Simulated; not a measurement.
# Gaps and decay in SnS2/ZnCl2 stacks, part 4 of 5

Wanted: band edges and complex bands along the stacking of SnS2/ZnCl2. The crystals are SnS2 1T layers and ZnCl2 1T layers, on a common net of side 3.68 Å (+0.0 % and +2.2 % against typed lattice constants near PBE's). Layer spacings come from each crystal relaxed along the normal on that net, and the joins take the mean spacing. The stacks are then relaxed. The first steps treat the bulk crystals alone.

PBE+D3(BJ) DFT, plane waves, PAW files (the session's first sound run).

So far, gap on path (eV): step 3 (band edges, strain 0, crystal SnS2 1T layers) 1.19; step 5 (the bulk crystal and its band edges, strain 0.0222, crystal ZnCl2 1T layers) 3.86; step 7 (band edges of the superlattice, atomic layers of each crystal 6×6) 1.53.

### Step 9. Relaxation, stack SnS2 12 / ZnCl2 12, atomic layers of each crystal 12×12

This step: PBE+D3(BJ) DFT, plane waves, PAW files.

System of this step: SnS2 (12) / ZnCl2 (12). The cell holds 24 atoms: 8 S, 4 Sn, 8 Cl and 4 Zn. Its edges and angles: a = 3.680 Å, b = 3.680 Å, c = 45.976 Å, α = 90.0°, β = 90.0°, γ = 120.0°. Regions: 0: SnS2, 12 atoms (8 S and 4 Sn); 1: ZnCl2, 12 atoms (8 Cl and 4 Zn). The structure's axis is c.

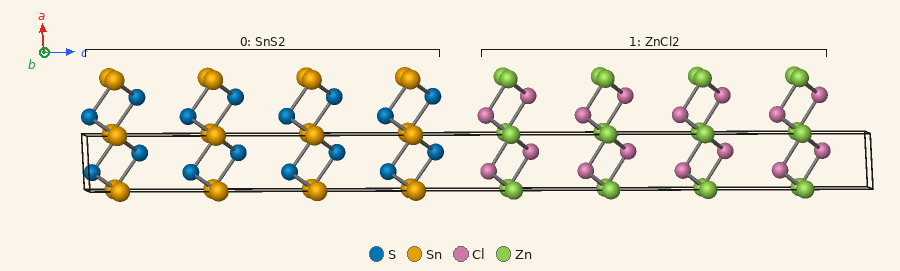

The cell of this step (sulfur blue, tin orange, chlorine pink, zinc green). 2×1×1 cells are drawn. Some periodic images of atoms are drawn too.

The stack is relaxed at a fixed cell, since the spacings at the joins were only estimated. The total length stays as laid.

Input file input.yaml:

```yaml
crystal:
  lattice:
    - [3.68, 0.0, 0.0]
    - [-1.84, 3.1869734859, 0.0]
    - [0.0, 0.0, 45.9756172756]
  atoms:
    - { symbol: S, position: [0.3333333333, 0.6666666667, 0.0] }
    - { symbol: Sn, position: [0.0, 0.0, 0.0320715594] }
    - { symbol: S, position: [0.6666666667, 0.3333333333, 0.0641431189] }
    - { symbol: S, position: [0.3333333333, 0.6666666667, 0.125976695] }
    - { symbol: Sn, position: [0.0, 0.0, 0.1580482544] }
    - { symbol: S, position: [0.6666666667, 0.3333333333, 0.1901198139] }
    - { symbol: S, position: [0.3333333333, 0.6666666667, 0.25195339] }
    - { symbol: Sn, position: [0.0, 0.0, 0.2840249494] }
    - { symbol: S, position: [0.6666666667, 0.3333333333, 0.3160965089] }
    - { symbol: S, position: [0.3333333333, 0.6666666667, 0.377930085] }
    - { symbol: Sn, position: [0.0, 0.0, 0.4100016444] }
    - { symbol: S, position: [0.6666666667, 0.3333333333, 0.4420732039] }
    - { symbol: Cl, position: [0.3333333333, 0.6666666667, 0.5062352286] }
    - { symbol: Zn, position: [0.0, 0.0, 0.5350016444] }
    - { symbol: Cl, position: [0.6666666667, 0.3333333333, 0.5637680603] }
    - { symbol: Cl, position: [0.3333333333, 0.6666666667, 0.6302585336] }
    - { symbol: Zn, position: [0.0, 0.0, 0.6590249494] }
    - { symbol: Cl, position: [0.6666666667, 0.3333333333, 0.6877913652] }
    - { symbol: Cl, position: [0.3333333333, 0.6666666667, 0.7542818386] }
    - { symbol: Zn, position: [0.0, 0.0, 0.7830482544] }
    - { symbol: Cl, position: [0.6666666667, 0.3333333333, 0.8118146702] }
    - { symbol: Cl, position: [0.3333333333, 0.6666666667, 0.8783051436] }
    - { symbol: Zn, position: [0.0, 0.0, 0.9070715594] }
    - { symbol: Cl, position: [0.6666666667, 0.3333333333, 0.9358379752] }
kpoints:
  mp_grid: { grid: [8, 8, 2] }
scf:
  occupations: { method: fixed }
  max_iter: 120
hamiltonian:
  xc: pbe
  dispersion: d3bj
output:
  eigenvalues: false
  forces: true
relax:
  f_tol: 0.02
  max_steps: 40
```

Command:

```console
$ dft run input.yaml --threads 4 --pin off --max-ram 8192MiB --backend cpu --events-out ev --progress --plain --runs-dir out
```

Numbers of over 12 decimals in the logs are rounded to 6 here.

The program printed:

```text
[...]
Crystal: 24 atoms, lattice volume = 539.205 Å³
Basis set: ecut = 420 eV, 10545 PW (Γ), exchange–correlation on 50×50×640 points (8 copies of the dense FFT grid, shifted against one another)
Bands: 128, of which v1, the nominal top of the filled ones, is band 104 counted from 1 (103 counted from 0)
Symmetry: 12 space group operations
[...]
k-points: 20 of 128
[...]
SCF iter   1: F=—  HF=-53249.216362 eV  |F-HF|=—  |Δ(HF+E_count)|=         —  Δρ=1.17e-3  dr2=1.43e-2  ethr=1.77e-3  ⟨swp⟩=4.9  Hψ=8621  notcnv=0  defer=416
[...]
SCF iter   7: F=-53249.213030 eV  HF=-53249.213030 eV  |F-HF|=5.34e-7  |Δ(HF+E_count)|=   1.05e-6  Δρ=1.01e-5  dr2=1.15e-6  ethr=4.81e-9  ⟨swp⟩=4.0  Hψ=7123  notcnv=0
SCF 1 converged in 7 iterations: F = -53249.213030 eV  dr2 = 1.15e-6
[...]
relax step   1: F+E_penalty+E_count = -53249.21302969 eV  Δ(F+E_penalty+E_count) = +0.000e0 eV  max|allowed force component| = 3.534e-2 eV/Å  Δτ_max = 0.0000 Å  (7 SCF iters, dr2 threshold 1.00e-5 eV, accepted)
[...]
SCF iter  10: F=-53249.205709 eV  HF=-53249.205709 eV  |F-HF|=8.22e-10  |Δ(HF+E_count)|=   6.28e-8  Δρ=1.72e-6  dr2=2.30e-8  ethr=4.81e-11  ⟨swp⟩=4.0  Hψ=7575  notcnv=0
SCF 2 converged in 10 iterations: F = -53249.205709 eV  dr2 = 2.30e-8
relax step   2: F+E_penalty+E_count = -53249.20570896 eV  Δ(F+E_penalty+E_count) = +7.321e-3 eV  max|allowed force component| = 6.303e-2 eV/Å  Δτ_max = 0.0907 Å  (10 SCF iters, rejected (line search))
SCF iter   1: F=—  HF=-53249.250630 eV  |F-HF|=—  |Δ(HF+E_count)|=         —  Δρ=5.29e-3  dr2=1.86e-1  ethr=8.80e-4  ⟨swp⟩=4.9  Hψ=5302  notcnv=0  defer=422
[...]
SCF iter   9: F=-53249.213475 eV  HF=-53249.213475 eV  |F-HF|=7.97e-9  |Δ(HF+E_count)|=   1.39e-7  Δρ=1.20e-6  dr2=1.62e-8  ethr=4.81e-11  ⟨swp⟩=4.0  Hψ=8355  notcnv=0
SCF 3 converged in 9 iterations: F = -53249.213475 eV  dr2 = 1.62e-8
relax step   3: F+E_penalty+E_count = -53249.21347504 eV  Δ(F+E_penalty+E_count) = -4.454e-4 eV  max|allowed force component| = 1.552e-2 eV/Å  Δτ_max = 0.0440 Å  (9 SCF iters, accepted)
SCF iter   1: F=—  HF=-53249.224050 eV  |F-HF|=—  |Δ(HF+E_count)|=         —  Δρ=2.62e-3  dr2=6.12e-2  ethr=2.43e-4  ⟨swp⟩=4.8  Hψ=4967  notcnv=0  defer=435
[...]
SCF iter   8: F=-53249.214012 eV  HF=-53249.214012 eV  |F-HF|=1.03e-8  |Δ(HF+E_count)|=   1.54e-7  Δρ=1.61e-6  dr2=3.82e-8  ethr=4.81e-11  ⟨swp⟩=4.1  Hψ=8440  notcnv=0
SCF 4 converged in 8 iterations: F = -53249.214012 eV  dr2 = 3.82e-8
relax step   4: F+E_penalty+E_count = -53249.21401172 eV  Δ(F+E_penalty+E_count) = -5.367e-4 eV  max|allowed force component| = 1.645e-2 eV/Å  Δτ_max = 0.0405 Å  (8 SCF iters, accepted)
SCF converged after 8 iterations
Free energy (F): -53249.214012 eV
[...]
Internal energy: -53249.214012 eV  (E = F + TS)
E sigma→0 (E₀):  -53249.214012 eV
Fermi energy:    5.258584 eV
[...]
--- Forces (eV/Å), atoms counted from 1 ---
  atom   1  S      0.00000000     0.00000000    -0.00100224
  atom   2  Sn     0.00000000    -0.00000000    -0.00253828
  atom   3  S     -0.00000000    -0.00000000    -0.00986017
  atom   4  S      0.00000000     0.00000000     0.00099608
  atom   5  Sn     0.00000000     0.00000000     0.00225169
  atom   6  S      0.00000000    -0.00000000     0.01644508
  atom   7  S      0.00000000     0.00000000    -0.01644508
  atom   8  Sn    -0.00000000     0.00000000    -0.00225169
  atom   9  S      0.00000000    -0.00000000    -0.00099608
  atom  10  S     -0.00000000     0.00000000     0.00986017
  atom  11  Sn    -0.00000000     0.00000000     0.00253828
  atom  12  S      0.00000000    -0.00000000     0.00100224
  atom  13  Cl     0.00000000     0.00000000    -0.00691124
  atom  14  Zn    -0.00000000     0.00000000    -0.00016489
  atom  15  Cl    -0.00000000    -0.00000000     0.00118426
  atom  16  Cl     0.00000000     0.00000000    -0.00042200
  atom  17  Zn     0.00000000     0.00000000     0.00020478
  atom  18  Cl    -0.00000000    -0.00000000     0.00225623
  atom  19  Cl     0.00000000     0.00000000    -0.00225623
  atom  20  Zn    -0.00000000    -0.00000000    -0.00020478
  atom  21  Cl    -0.00000000    -0.00000000     0.00042200
  atom  22  Cl    -0.00000000     0.00000000    -0.00118426
  atom  23  Zn     0.00000000     0.00000000     0.00016489
  atom  24  Cl     0.00000000    -0.00000000     0.00691124
  max |Σ_I F_I| component: 1.11e-16 eV/Å
--- Relaxed structure (4 steps of the walk, 3 accepted, 0 SCFs on fresh bases) ---
  F+E_penalty+E_count = -53249.21401172 eV   max|allowed force component| = 1.645e-2 eV/Å
  atoms:
    - { symbol: S, position: [0.333333, 0.666667, 0.000677512] }
    - { symbol: Sn, position: [9.300907113407958e-19, 0, 0.032742] }
    - { symbol: S, position: [0.666667, 0.333333, 0.064816] }
    - { symbol: S, position: [0.333333, 0.666667, 0.125810] }
    - { symbol: Sn, position: [-2.5976859299238536e-19, 0, 0.157861] }
    - { symbol: S, position: [0.666667, 0.333333, 0.189908] }
    - { symbol: S, position: [0.333333, 0.666667, 0.252165] }
    - { symbol: Sn, position: [2.5976859299238295e-19, 0, 0.284212] }
    - { symbol: S, position: [0.666667, 0.333333, 0.316263] }
    - { symbol: S, position: [0.333333, 0.666667, 0.377257] }
    - { symbol: Sn, position: [-9.30090711340795e-19, 0, 0.409331] }
    - { symbol: S, position: [0.666667, 0.333333, 0.441396] }
    - { symbol: Cl, position: [0.333333, 0.666667, 0.507059] }
    - { symbol: Zn, position: [1.0572540090516235e-18, 0, 0.535764] }
    - { symbol: Cl, position: [0.666667, 0.333333, 0.564506] }
    - { symbol: Cl, position: [0.333333, 0.666667, 0.630472] }
    - { symbol: Zn, position: [2.648295807689623e-19, 0, 0.659216] }
    - { symbol: Cl, position: [0.666667, 0.333333, 0.687962] }
    - { symbol: Cl, position: [0.333333, 0.666667, 0.754112] }
    - { symbol: Zn, position: [-2.648295807689608e-19, 0, 0.782857] }
    - { symbol: Cl, position: [0.666667, 0.333333, 0.811601] }
    - { symbol: Cl, position: [0.333333, 0.666667, 0.877567] }
    - { symbol: Zn, position: [-1.0572540090516218e-18, 0, 0.906309] }
    - { symbol: Cl, position: [0.666667, 0.333333, 0.935014] }
[...]
```

Run time: 58 s. Hardware: 4 threads of Intel Xeon 6975P-C (Granite Rapids), shared host; peak memory 2.4 GiB; 3.5 min of CPU time.

The steps of the relaxation:

| step | energy less that of the first step (eV) | largest force component (eV/Å) |
| --- | --- | --- |
| 1 | 0.0000 | 0.0353 |
| 2 | 0.0073 | 0.0630 |
| 3 | -0.0004 | 0.0155 |
| 4 | -0.0010 | 0.0164 |

Relaxation step 2 was tried and not accepted.

The run keeps the 12 symmetry operations that it works with, so distortions that break them were not tested.

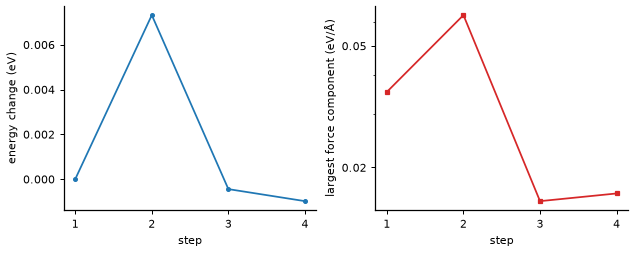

Energy and largest force along the relaxation.

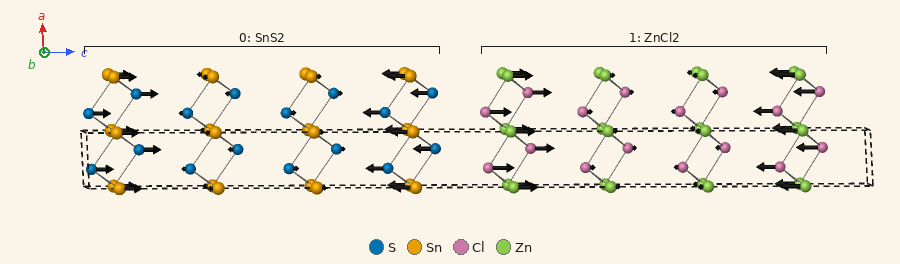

Displacements in the relaxation, exaggerated; the longest in the cell stands for 0.04 Å. 2×1×1 cells are drawn. Some periodic images of atoms are drawn too.

The atoms that moved most (Å):

| atom | dx | dy | dz | length |
| --- | --- | --- | --- | --- |
| Cl13 | 0.000 | 0.000 | 0.038 | 0.038 |
| Cl24 | 0.000 | 0.000 | -0.038 | 0.038 |
| Zn14 | 0.000 | 0.000 | 0.035 | 0.035 |
| Zn23 | 0.000 | 0.000 | -0.035 | 0.035 |
| Cl22 | 0.000 | 0.000 | -0.034 | 0.034 |
| Cl15 | 0.000 | 0.000 | 0.034 | 0.034 |
| S12 | 0.000 | 0.000 | -0.031 | 0.031 |
| S1 | 0.000 | 0.000 | 0.031 | 0.031 |

The relaxed structure:

```cif
data_structure
_symmetry_space_group_name_H-M 'P 1'
_symmetry_Int_Tables_number 1
_cell_length_a 3.6800
_cell_length_b 3.6800
_cell_length_c 45.9756
_cell_angle_alpha 90.000
_cell_angle_beta 90.000
_cell_angle_gamma 120.000
_cell_volume 539.20
loop_
_atom_site_label
_atom_site_type_symbol
_atom_site_fract_x
_atom_site_fract_y
_atom_site_fract_z
_atom_site_occupancy
S1 S 0.33333 0.66667 0.00068 1
Sn2 Sn 0.00000 0.00000 0.03274 1
S3 S 0.66667 0.33333 0.06482 1
S4 S 0.33333 0.66667 0.12581 1
Sn5 Sn 0.00000 0.00000 0.15786 1
S6 S 0.66667 0.33333 0.18991 1
S7 S 0.33333 0.66667 0.25217 1
Sn8 Sn 0.00000 0.00000 0.28421 1
S9 S 0.66667 0.33333 0.31626 1
S10 S 0.33333 0.66667 0.37726 1
Sn11 Sn 0.00000 0.00000 0.40933 1
S12 S 0.66667 0.33333 0.44140 1
Cl13 Cl 0.33333 0.66667 0.50706 1
Zn14 Zn 0.00000 0.00000 0.53576 1
Cl15 Cl 0.66667 0.33333 0.56451 1
Cl16 Cl 0.33333 0.66667 0.63047 1
Zn17 Zn 0.00000 0.00000 0.65922 1
Cl18 Cl 0.66667 0.33333 0.68796 1
Cl19 Cl 0.33333 0.66667 0.75411 1
Zn20 Zn 0.00000 0.00000 0.78286 1
Cl21 Cl 0.66667 0.33333 0.81160 1
Cl22 Cl 0.33333 0.66667 0.87757 1
Zn23 Zn 0.00000 0.00000 0.90631 1
Cl24 Cl 0.66667 0.33333 0.93501 1
```

This step gave:

* free energy: -53249.2140 eV
* Fermi energy: 5.259 eV

The largest force component on a free atom ends at 0.016 eV/Å.

### Step 10. Band edges of the superlattice, atomic layers of each crystal 12×12

This step: PBE DFT, plane waves, PAW files.

Another period, with its own band edges.

Input file input.yaml:

```yaml
crystal:
  lattice:
    - [3.68, 0.0, 0.0]
    - [-1.84, 3.1869734859, 0.0]
    - [0.0, 0.0, 45.9756172756]
  atoms:
    - { symbol: S, position: [0.3333333333, 0.6666666667, 0.0006775116] }
    - { symbol: Sn, position: [0.0, 0.0, 0.0327421158] }
    - { symbol: S, position: [0.6666666667, 0.3333333333, 0.0648164729] }
    - { symbol: S, position: [0.3333333333, 0.6666666667, 0.1258103168] }
    - { symbol: Sn, position: [0.0, 0.0, 0.1578609722] }
    - { symbol: S, position: [0.6666666667, 0.3333333333, 0.1899080034] }
    - { symbol: S, position: [0.3333333333, 0.6666666667, 0.2521652004] }
    - { symbol: Sn, position: [0.0, 0.0, 0.2842122317] }
    - { symbol: S, position: [0.6666666667, 0.3333333333, 0.3162628871] }
    - { symbol: S, position: [0.3333333333, 0.6666666667, 0.3772567309] }
    - { symbol: Sn, position: [0.0, 0.0, 0.409331088] }
    - { symbol: S, position: [0.6666666667, 0.3333333333, 0.4413956923] }
    - { symbol: Cl, position: [0.3333333333, 0.6666666667, 0.5070588685] }
    - { symbol: Zn, position: [0.0, 0.0, 0.5357638803] }
    - { symbol: Cl, position: [0.6666666667, 0.3333333333, 0.5645060881] }
    - { symbol: Cl, position: [0.3333333333, 0.6666666667, 0.6304724179] }
    - { symbol: Zn, position: [0.0, 0.0, 0.6592158804] }
    - { symbol: Cl, position: [0.6666666667, 0.3333333333, 0.6879615081] }
    - { symbol: Cl, position: [0.3333333333, 0.6666666667, 0.7541116958] }
    - { symbol: Zn, position: [0.0, 0.0, 0.7828573234] }
    - { symbol: Cl, position: [0.6666666667, 0.3333333333, 0.8116007859] }
    - { symbol: Cl, position: [0.3333333333, 0.6666666667, 0.8775671157] }
    - { symbol: Zn, position: [0.0, 0.0, 0.9063093236] }
    - { symbol: Cl, position: [0.6666666667, 0.3333333333, 0.9350143354] }
kpoints:
  mp_grid: { grid: [8, 8, 2] }
  band_path: { path: [VBM, CBM], npoints: 24 }
scf:
  occupations: { method: fixed }
  max_iter: 120
hamiltonian:
  xc: pbe
output:
  eigenvalues: true
  write_potential: true
  write_density: true
  volumetric_format: npy
```

The program printed:

```text
[...]
Crystal: 24 atoms, lattice volume = 539.205 Å³
Basis set: ecut = 420 eV, 10545 PW (Γ)
Bands: 128, of which v1, the nominal top of the filled ones, is band 104 counted from 1 (103 counted from 0)
Symmetry: 12 space group operations
[...]
k-points: 20 of 128
[...]
SCF iter   1: F=—  HF=-53242.615029 eV  |F-HF|=—  |Δ(HF+E_count)|=         —  Δρ=1.19e-3  dr2=1.82e-2  ethr=1.77e-3  ⟨swp⟩=4.6  Hψ=9083  notcnv=0  defer=408
[...]
SCF iter   9: F=-53242.611011 eV  HF=-53242.611011 eV  |F-HF|=6.25e-9  |Δ(HF+E_count)|=   1.05e-8  Δρ=1.28e-6  dr2=1.17e-8  ethr=4.81e-11  ⟨swp⟩=13.2  Hψ=12793  notcnv=0
SCF 1 converged in 9 iterations: F = -53242.611011 eV  dr2 = 1.17e-8
[...]
SCF converged after 9 iterations
Free energy (F): -53242.611011 eV
[...]
Internal energy: -53242.611011 eV  (E = F + TS)
E sigma→0 (E₀):  -53242.611011 eV
Fermi energy:    5.258512 eV
[...]
--- Band table (eV; the first three rows and the last of 20) ---
  k-point 0: bands = [... 100 lower, 4.9560, 4.9875, 4.9875, 5.1867, 7.1273, 7.4401, 7.7857, 7.9710, ... 20 higher]
  k-point 1: bands = [... 100 lower, 4.9560, 4.9875, 4.9875, 5.1863, 7.1283, 7.4356, 7.8161, 7.9135, ... 20 higher]
  k-point 2: bands = [... 100 lower, 4.9845, 5.0618, 5.1068, 5.2517, 7.8346, 7.9144, 8.0241, 8.1260, ... 20 higher]
  k-point 19: bands = [... 100 lower, 4.5699, 4.7003, 4.8473, 4.9539, 7.2895, 7.5056, 7.7984, 8.0107, ... 20 higher]
```

Run time: 3.2 min. Hardware: 4 threads; peak memory 2.3 GiB; 9.8 min of CPU time.

Numbers from this step:

```
free energy         : -53242.6110 eV
gap on the k-mesh   : 1.391 eV
gap on path         : 1.357 eV, by band count; negative where bands overlap
edge places on path : 0, 0.6639 1/A along the path
```

The electronic bands at the labelled points (eV, zero at the Fermi level (highest filled level under fixed occupations); # counts the bands kept):

| point | #53 | #54 | #55 | #56 | #57 | #58 | #59 | #60 |
| --- | --- | --- | --- | --- | --- | --- | --- | --- |
| VBM | -0.46 | -0.37 | -0.18 | 0.02 | 2.76 | 2.78 | 2.79 | 2.81 |
| CBM | -0.59 | -0.55 | -0.40 | -0.31 | 1.38 | 1.48 | 1.53 | 1.66 |

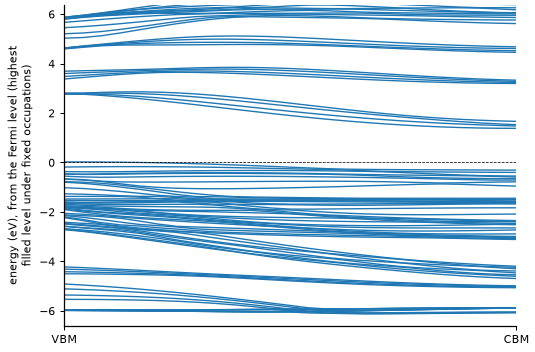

Electronic bands along the path.

The searched edges give 1.36 eV, under the 1.39 eV of the mesh, which misses an edge.

Between step 7 and this run (24 atoms and atomic layers of each crystal 12×12) the value for the gap on path moves from 1.53 eV to 1.36 eV.

(Continued in part 5 of 5.)

[Logs are printed without paths, hosts, clocks, repeated set-up lines and the standing remarks that a program may print on its own settings, such as how far it seeks lower states.]

[Hosts, paths, dates, database ids (printed as entryN), source tags and the programs' standing remarks are cut or masked in the printed files.]
